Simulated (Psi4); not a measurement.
## Run report: SiPH₅O₂ (charge +1), single-point calculation

The run: single-point calculation of SiPH₅O₂, charge +1, multiplicity 2. Method and program: MP2/cc-pCVDZ, UHF (Psi4 1.11).

The geometry is that of the parent species in another charge or spin state. The geometry comes from this level: PBE0-D4/def2-TZVP.

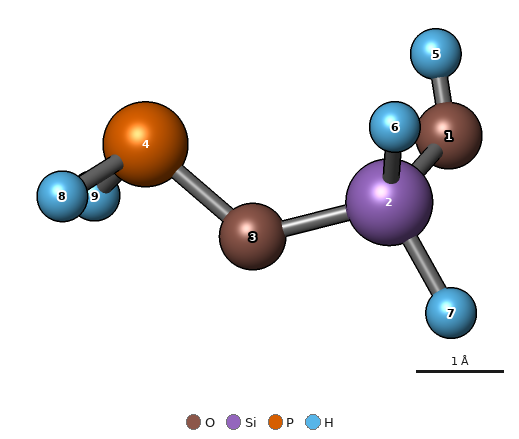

*The input geometry (ball-and-stick view, seen at a tilt; atoms are numbered from 1 in the order of the input).*

Bond lengths as drawn: H–O 0.96 Å, H–P 1.42 Å, H–Si 1.47 to 1.49 Å, O–P 1.65 Å and O–Si 1.64 to 1.65 Å.

**Input file (h5o2psi.dat)**
```
memory 1600 MB

molecule geom {
  1 2
  O     -0.58184667     2.16241360    -3.10463105
  Si     1.54522905     1.06202608    -1.14592992
  O      0.57145318    -1.47039590     0.38134673
  P     -1.78049995    -1.57773234     2.41431410
  H     -1.88726948     3.22557352    -2.43888054
  H      2.21211340     3.03357735     0.73944983
  H      3.71236697     0.23338118    -2.68548980
  H     -0.57806722    -3.00636529     4.35128337
  H     -3.04623851    -3.74978355     1.45622295
  units au
  symmetry c1
}

set basis cc-pCVDZ
set reference uhf
set puream true
set scf_type df
set num_frozen_docc 0
set maxiter 100

E, wfn = energy("mp2", return_wfn=True)
```

Launch command:
```bash
psi4 h5o2psi.dat h5o2psi.out -n 1
```

**Log**
```
Psi4 1.11 release

   => Loading Basis Set <=

    Name: CC-PCVDZ
    Role: ORBITAL
    Keyword: BASIS

         ---------------------------------------------------------
                                   SCF
                              UHF Reference
                        1 Threads,   1525 MiB Core
         ---------------------------------------------------------

  ==> Geometry <==

    Molecular point group: c1
    Full point group: C1

    Geometry (in Bohr), charge = 1, multiplicity = 2:

       Center              X                  Y                   Z               Mass
    ------------   -----------------  -----------------  -----------------  -----------------
         O           -0.460277881549     2.249442429199    -3.110838726186    15.994914619570
         SI           1.666797838451     1.149054909199    -1.152137596186    27.976926534650
         O            0.693021968451    -1.383367070801     0.375139053814    15.994914619570
         P           -1.658931161549    -1.490703510801     2.408106423814    30.973761998420
         H           -1.765700691549     3.312602349199    -2.445088216186     1.007825032230
         H            2.333682188451     3.120606179199     0.733242153814     1.007825032230
         H            3.833935758451     0.320410009199    -2.691697476186     1.007825032230
         H           -0.456498431549    -2.919336460801     4.345075693814     1.007825032230
         H           -2.924669721549    -3.662754720801     1.450015273814     1.007825032230

  Running in c1 symmetry.

  Rotational constants: A =      0.37122  B =      0.08085  C =      0.07130 [cm^-1]
  Rotational constants: A =  11128.77017  B =   2423.90215  C =   2137.53082 [MHz]
  Nuclear repulsion =  233.152845786720434

  Charge       = 1
  Multiplicity = 2
  Electrons    = 49
  Nalpha       = 25
  Nbeta        = 24

  ==> Algorithm <==

  SCF Algorithm Type is DF.
  DIIS enabled.
  MOM disabled.
  Fractional occupation disabled.
  Guess Type is SAD.
  Energy threshold   = 1.00e-08
  Density threshold  = 1.00e-08
  Integral threshold = 1.00e-12

  ==> Primary Basis <==

  Basis Set: CC-PCVDZ
    Blend: CC-PCVDZ
    Number of shells: 53
    Number of basis functions: 115
    Number of Cartesian functions: 121
    Spherical Harmonics?: true
    Max angular momentum: 2

   => Loading Basis Set <=

    Name: (CC-PCVDZ AUX)
    Role: JKFIT
    Keyword: DF_BASIS_SCF

  ==> Integral Setup <==

  DFHelper Memory: AOs need 0.051 GiB; user supplied 1.118 GiB.
  SCF_SUBTYPE=INCORE selected. In-core MEM_DF algorithm will be used.
  Using in-core AOs.

  ==> MemDFJK: Density-Fitted J/K Matrices <==

    J tasked:                   Yes
    K tasked:                   Yes
    wK tasked:                   No
    Memory [MiB]:              1144
    Algorithm:                 Core
    Schwarz Cutoff:           1E-12
    Mask sparsity (%):       6.6541
    Fitting Condition:        1E-10

   => Auxiliary Basis Set <=

  Basis Set: (CC-PCVDZ AUX)
    Blend: DEF2-UNIVERSAL-JKFIT
    Number of shells: 156
    Number of basis functions: 500
    Number of Cartesian functions: 596
    Spherical Harmonics?: true
    Max angular momentum: 4

  Minimum eigenvalue in the overlap matrix is 1.2726257442E-02.
  Reciprocal condition number of the overlap matrix is 3.1151339849E-03.
    Using symmetric orthogonalization.

  ==> Pre-Iterations <==

  SCF Guess: Superposition of Atomic Densities via on-the-fly atomic UHF (no occupation information).

   -------------------------
    Irrep   Nso     Nmo
   -------------------------
     A        115     115
   -------------------------
    Total     115     115
   -------------------------

  ==> Iterations <==

                           Total Energy        Delta E     RMS |[F,P]|

   @DF-UHF iter SAD:  -781.50908352707484   -7.81509e+02   0.00000e+00
   @DF-UHF iter   1:  -781.89580470342753   -3.86721e-01   5.05920e-03 DIIS/ADIIS
   @DF-UHF iter   2:  -782.01358491074359   -1.17780e-01   3.14772e-03 DIIS/ADIIS
   @DF-UHF iter   3:  -782.06018716700100   -4.66023e-02   5.32719e-04 DIIS/ADIIS
   @DF-UHF iter   4:  -782.06271084465402   -2.52368e-03   1.83177e-04 DIIS/ADIIS
   @DF-UHF iter   5:  -782.06309550462265   -3.84660e-04   8.55616e-05 DIIS
   @DF-UHF iter   6:  -782.06322199312581   -1.26489e-04   4.94047e-05 DIIS
   @DF-UHF iter   7:  -782.06329753575301   -7.55426e-05   2.85052e-05 DIIS
   @DF-UHF iter   8:  -782.06333913208528   -4.15963e-05   1.62475e-05 DIIS
   @DF-UHF iter   9:  -782.06335518192395   -1.60498e-05   8.23387e-06 DIIS
   @DF-UHF iter  10:  -782.06335950659320   -4.32467e-06   3.72230e-06 DIIS
   @DF-UHF iter  11:  -782.06336037719279   -8.70600e-07   1.22408e-06 DIIS
   @DF-UHF iter  12:  -782.06336044763759   -7.04448e-08   3.72741e-07 DIIS
   @DF-UHF iter  13:  -782.06336045139085   -3.75326e-09   1.31909e-07 DIIS
   @DF-UHF iter  14:  -782.06336045191063   -5.19776e-10   5.69496e-08 DIIS
   @DF-UHF iter  15:  -782.06336045201249   -1.01863e-10   3.05643e-08 DIIS
   @DF-UHF iter  16:  -782.06336045204284   -3.03544e-11   1.80354e-08 DIIS
   @DF-UHF iter  17:  -782.06336045205762   -1.47793e-11   1.09360e-08 DIIS
   @DF-UHF iter  18:  -782.06336045206501   -7.38964e-12   6.54707e-09 DIIS
  Energy and wave function converged.

  ==> Post-Iterations <==

   @Spin Contamination Metric:   1.407571485E-02
   @S^2 Expected:                7.500000000E-01
   @S^2 Observed:                7.640757149E-01
   @S   Expected:                5.000000000E-01
   @S   Observed:                5.000000000E-01

    Orbital Energies [Eh]
    ---------------------

    Alpha Occupied:

       1A    -80.331450     2A    -69.010889     3A    -20.843984
       4A    -20.724607     5A     -7.865207     6A     -6.353435
       7A     -5.768634     8A     -5.756282     9A     -5.756029
      10A     -4.461710    11A     -4.459895    12A     -4.458699
      13A     -1.633396    14A     -1.507703    15A     -1.156216
      16A     -0.955247    17A     -0.892899    18A     -0.880080
      19A     -0.866433    20A     -0.777491    21A     -0.748434
      22A     -0.727677    23A     -0.698913    24A     -0.672525
      25A     -0.627752

    Alpha Virtual:

      26A     -0.121909    27A     -0.095225    28A     -0.028384
      29A      0.014801    30A      0.050380    31A      0.082966
      32A      0.089392    33A      0.114529    34A      0.210610
      35A      0.249516    36A      0.270125    37A      0.276979
      38A      0.299443    39A      0.321159    40A      0.333301
      41A      0.356886    42A      0.393765    43A      0.406729
      44A      0.434469    45A      0.464441    46A      0.485814
      47A      0.494714    48A      0.526794    49A      0.549634
      50A      0.651993    51A      0.739510    52A      0.801298
      53A      0.847961    54A      0.859493    55A      0.910017
      56A      0.944924    57A      1.116140    58A      1.163526
      59A      1.189536    60A      1.211489    61A      1.242828
      62A      1.345267    63A      1.359794    64A      1.365256
      65A      1.424569    66A      1.469344    67A      1.497789
      68A      1.527652    69A      1.582472    70A      1.638098
      71A      1.698916    72A      1.761671    73A      1.826592
      74A      1.939774    75A      2.013167    76A      2.018926
      77A      2.021983    78A      2.145137    79A      2.298034
      80A      2.724256    81A      2.763509    82A      2.812923
      83A      2.969870    84A      3.029905    85A      3.114452
      86A      3.140823    87A      3.160625    88A      3.288589
      89A      3.879125    90A      7.015575    91A      7.077271
      92A      7.270908    93A      8.471789    94A      8.577276
      95A      8.730149    96A     10.265256    97A     10.268652
      98A     10.274779    99A     10.277326   100A     10.279487
     101A     11.443144   102A     11.788959   103A     11.793054
     104A     11.798347   105A     11.824278   106A     11.838902
     107A     13.831036   108A     34.308385   109A     34.419855
     110A     39.072486   111A     39.080181   112A     39.143820
     113A     39.206069   114A     39.326800   115A     39.722263

    Beta Occupied:

       1A    -80.323938     2A    -69.010920     3A    -20.833277
       4A    -20.724785     5A     -7.855539     6A     -6.353454
       7A     -5.753719     8A     -5.752141     9A     -5.740613
      10A     -4.461874    11A     -4.459949    12A     -4.458750
      13A     -1.601764    14A     -1.507782    15A     -1.107270
      16A     -0.936189    17A     -0.871516    18A     -0.855609
      19A     -0.813456    20A     -0.763381    21A     -0.732024
      22A     -0.695776    23A     -0.671637    24A     -0.625726

    Beta Virtual:

      25A     -0.286891    26A     -0.088475    27A     -0.053034
      28A     -0.019824    29A      0.017233    30A      0.054923
      31A      0.085052    32A      0.093173    33A      0.116655
      34A      0.216779    35A      0.254429    36A      0.277382
      37A      0.316926    38A      0.332431    39A      0.338735
      40A      0.350840    41A      0.376681    42A      0.406982
      43A      0.417109    44A      0.446802    45A      0.477124
      46A      0.501092    47A      0.509628    48A      0.541641
      49A      0.559120    50A      0.669140    51A      0.740989
      52A      0.809087    53A      0.867383    54A      0.875768
      55A      0.912422    56A      0.949330    57A      1.125182
      58A      1.170085    59A      1.205198    60A      1.221975
      61A      1.243738    62A      1.356386    63A      1.364960
      64A      1.377330    65A      1.427590    66A      1.469739
      67A      1.500732    68A      1.536979    69A      1.589189
      70A      1.644831    71A      1.699735    72A      1.763579
      73A      1.831628    74A      1.941440    75A      2.015590
      76A      2.029283    77A      2.030761    78A      2.145599
      79A      2.298020    80A      2.745213    81A      2.792752
      82A      2.822956    83A      2.972283    84A      3.031426
      85A      3.120765    86A      3.141112    87A      3.183818
      88A      3.288675    89A      3.879034    90A      7.015558
      91A      7.077230    92A      7.270977    93A      8.503251
      94A      8.580402    95A      8.731930    96A     10.265227
      97A     10.268631    98A     10.274758    99A     10.277296
     100A     10.279478   101A     11.443185   102A     11.793824
     103A     11.795283   104A     11.802536   105A     11.828198
     106A     11.842278   107A     13.843272   108A     34.313813
     109A     34.421364   110A     39.074442   111A     39.092042
     112A     39.146354   113A     39.206026   114A     39.328615
     115A     39.722272

    Final Occupation by Irrep:
              A
    DOCC [    24 ]
    SOCC [     1 ]
    NA   [    25 ]
    NB   [    24 ]

  @DF-UHF Final Energy:  -782.06336045206501

   => Energetics <=

    Nuclear Repulsion Energy =            233.1528457867204338
    One-Electron Energy =               -1535.5857346599507309
    Two-Electron Energy =                 520.3695284211652279
    Total Energy =                       -782.0633604520650124

  UHF NO Occupations:
  HONO-2 :   23  A 1.9989554
  HONO-1 :   24  A 1.9943577
  HONO-0 :   25  A 1.0000000
  LUNO+0 :   26  A 0.0056423
  LUNO+1 :   27  A 0.0010446
  LUNO+2 :   28  A 0.0001671
  LUNO+3 :   29  A 0.0001062

Computation Completed

Properties will be evaluated at   0.000000,   0.000000,   0.000000 [a0]

Properties computed using the SCF density matrix

 Multipole Moments:

 ------------------------------------------------------------------------------------
     Multipole            Electronic (a.u.)      Nuclear  (a.u.)        Total (a.u.)
 ------------------------------------------------------------------------------------

 L = 1.  Multiply by 2.5417464519 to convert [e a0] to [Debye]
 Dipole X            :         -2.9064746            1.3339041           -1.5725705
 Dipole Y            :         -1.6098195            0.8263463           -0.7834732
 Dipole Z            :          2.9000668           -0.5023799            2.3976869
 Magnitude           :                                                    2.9724923

 ------------------------------------------------------------------------------------

	total time  =          3 seconds =       0.05 minutes

  //>>>>>>>>>>>>>>>>>>>>>>>>>>>>>>>>>>>//
  //               DFMP2               //
  //<<<<<<<<<<<<<<<<<<<<<<<<<<<<<<<<<<<//

   => Loading Basis Set <=

    Name: (CC-PCVDZ AUX)
    Role: RIFIT
    Keyword: DF_BASIS_MP2

	 --------------------------------------------------------
	                          DF-MP2
	      2nd-Order Density-Fitted Moller-Plesset Theory
	              UMP2 Wavefunction,   1 Threads

	 --------------------------------------------------------

	 --------------------------------------------------------
	                 NBF =   115, NAUX =   896
	 --------------------------------------------------------
	   CLASS    FOCC     OCC    AOCC    AVIR     VIR    FVIR
	   ALPHA       0      25      25      90      90       0
	    BETA       0      24      24      91      91       0
	 --------------------------------------------------------

	-----------------------------------------------------------
	 ==================> DF-MP2 Energies <====================
	-----------------------------------------------------------
	 Reference Energy          =    -782.0633604520650124 [Eh]
	 Singles Energy            =      -0.0000000000000000 [Eh]
	 Same-Spin Energy          =      -0.2672599672294765 [Eh]
	 Opposite-Spin Energy      =      -0.7962461847776742 [Eh]
	 Correlation Energy        =      -1.0635061520071507 [Eh]
	 Total Energy              =    -783.1268666040721200 [Eh]
	-----------------------------------------------------------
	 ================> DF-SCS-MP2 Energies <==================
	-----------------------------------------------------------
	 SCS Same-Spin Scale       =       0.3333333333333333 [-]
	 SCS Opposite-Spin Scale   =       1.2000000000000000 [-]
	 SCS Same-Spin Energy      =      -0.0890866557431588 [Eh]
	 SCS Opposite-Spin Energy  =      -0.9554954217332090 [Eh]
	 SCS Correlation Energy    =      -1.0445820774763679 [Eh]
	 SCS Total Energy          =    -783.1079425295413330 [Eh]
	-----------------------------------------------------------

	total time  =          3 seconds =       0.05 minutes

    Psi4 run time: 0:00:05.76
```

**Results in brief**

| quantity | value |
| --- | --- |
| outcome | converged |
| total energy | −783.126867 hartree |
| SCF energy | −782.063360 hartree |
| MP2 energy | −783.126867 hartree |
| correlation energy | −1.063506 hartree |
| basis functions | 115 |
| ⟨S²⟩ | 0.764 |
| hardware | 1 thread of AMD EPYC (Zen 3), 24 GiB of memory available, shared host |
| wall time | 7.2 s |
| peak memory | 0.35 GiB |
